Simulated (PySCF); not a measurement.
**Ce²⁺: atomic calculation**

Ce²⁺, configuration 1s2 2s2 2p6 3s2 3p6 3d10 4s2 4p6 4d10 4f1 5s2 5p6 5d1, multiplicity 3. Computed at this level: unrestricted HF, x2c-TZVPPall, spin-free X2C-1e, Gaussian nucleus (PySCF).

## Input file
```python
from pyscf import gto, scf, dft, mp, cc
import basis_set_exchange as bse
mol = gto.M(atom="Ce 0 0 0", charge=2, spin=2, symmetry="D2h",
            basis=gto.basis.parse(bse.get_basis("x2c-TZVPPall", elements=["Ce"], fmt="nwchem")),
            nucmod="G")
mf = scf.UHF(mol).sfx2c1e()
mf.irrep_nelec = {'Ag': (10, 9), 'B1g': (2, 2), 'B2g': (2, 2), 'B3g': (2, 2), 'B1u': (4, 4), 'B2u': (5, 4), 'B3u': (4, 4)}
mf.kernel()
```

The script is an equivalent of what the driver set up; the driver started from orbitals of its own, so the log can be shorter than this script's would be, and it computed the properties (radii, ⟨L²⟩, response) afterwards. It held the occupations shell by shell, which the script's counts by irreducible representation don't always enforce.

Hardware: 1 CPU thread, shared host.

## Output (extracts)
```
damping factor = 0
level_shift factor = 0
DIIS = <class 'pyscf.scf.diis.CDIIS'>
diis_start_cycle = 1
diis_space = 10
diis_damp = 0
SCF conv_tol = 1e-09
SCF conv_tol_grad = None
number electrons alpha = 29  beta = 27
cycle= 1 E= -8855.73729404215  delta_E= -0.00721  |g|= 0.0283  |ddm|= 0.0668
cycle= 2 E= -8855.73773194661  delta_E= -0.000438  |g|= 0.00945  |ddm|= 0.0202
cycle= 3 E= -8855.7378287123  delta_E= -9.68e-05  |g|= 0.00332  |ddm|= 0.0148
cycle= 4 E= -8855.73784722087  delta_E= -1.85e-05  |g|= 0.00112  |ddm|= 0.0105
cycle= 5 E= -8855.73785081807  delta_E= -3.6e-06  |g|= 0.000614  |ddm|= 0.00546
cycle= 6 E= -8855.73785280949  delta_E= -1.99e-06  |g|= 0.00044  |ddm|= 0.00441
cycle= 7 E= -8855.73785506158  delta_E= -2.25e-06  |g|= 0.000121  |ddm|= 0.00951
cycle= 8 E= -8855.73785519514  delta_E= -1.34e-07  |g|= 1.93e-05  |ddm|= 0.0028
cycle= 9 E= -8855.73785519568  delta_E= -5.48e-10  |g|= 1.86e-06  |ddm|= 0.000117
converged SCF energy = -8855.73785519568  <S^2> = 2.0065347  2S+1 = 3.0043533
```

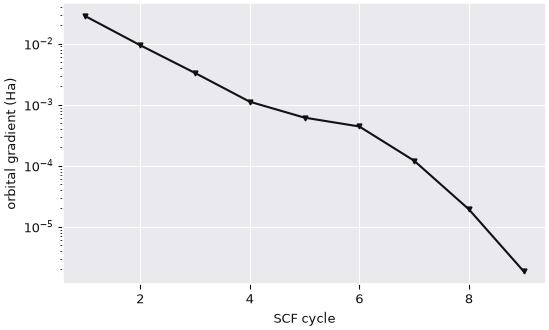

Figure 1. Convergence: orbital gradient against the SCF cycle. The residual falls at every step. It goes from 0.028 to 1.9×10⁻⁶ in 9 steps.

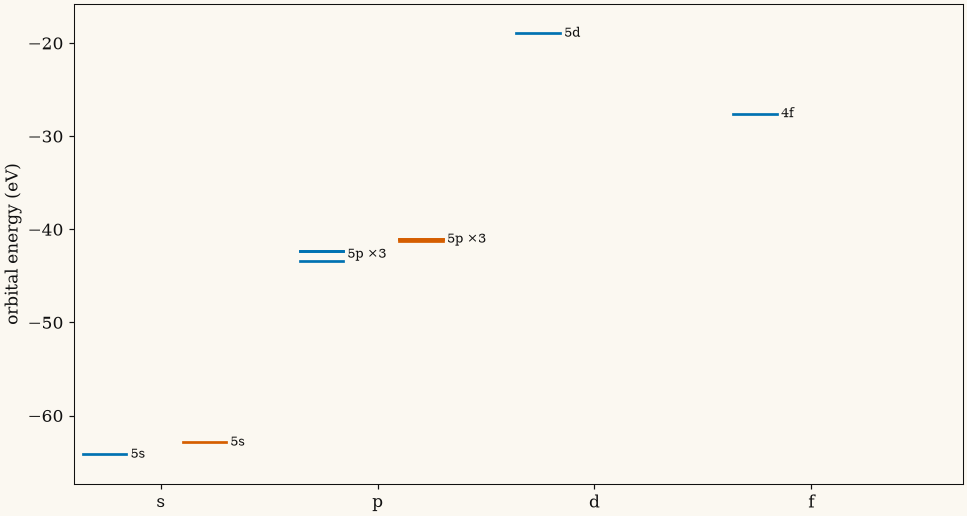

Figure 2. Orbital energies of the mean field, from the top down to −64.2 eV, by angular momentum, α spin at the left of each column and β at the right; ×n counts the orbitals under one label. The highest filled orbital is 5d α at −18.9 eV, the lowest empty one s α at −10.3 eV.

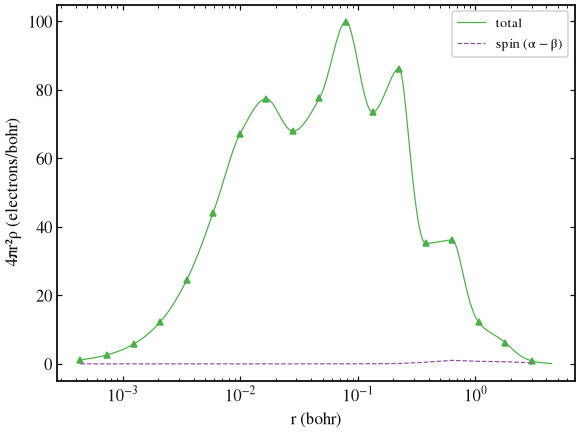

Figure 3. Spherically averaged radial density 4πr²ρ of the mean field and its spin part; markers are the stored points, which are sparse, and the line is a monotone interpolation between them. The largest stored value is 99.9 electrons/bohr at r = 0.079 bohr. Root-mean-square radii of the shells: 4p 0.718, 4d 0.802, 4f 1.17, 5s 1.63, 5p 1.87, 5d 2.76 bohr.

## Results in brief

```tsv
quantity	value
outcome	converged
total energy	−8855.7379 hartree
⟨S²⟩	2.007
⟨L²⟩	18.08
SCF iterations	9
CPU time	2.8 s (integrals apart)
```

## Remarks

Radii and densities are those of the two-component orbitals, without the picture-change correction, so the innermost s shells come out slightly too small (about 1 % for 1s near Z = 40, more for heavier atoms). This is not the ground configuration of the species. ⟨L²⟩ departs from that of the intended term, so the determinant mixes terms.
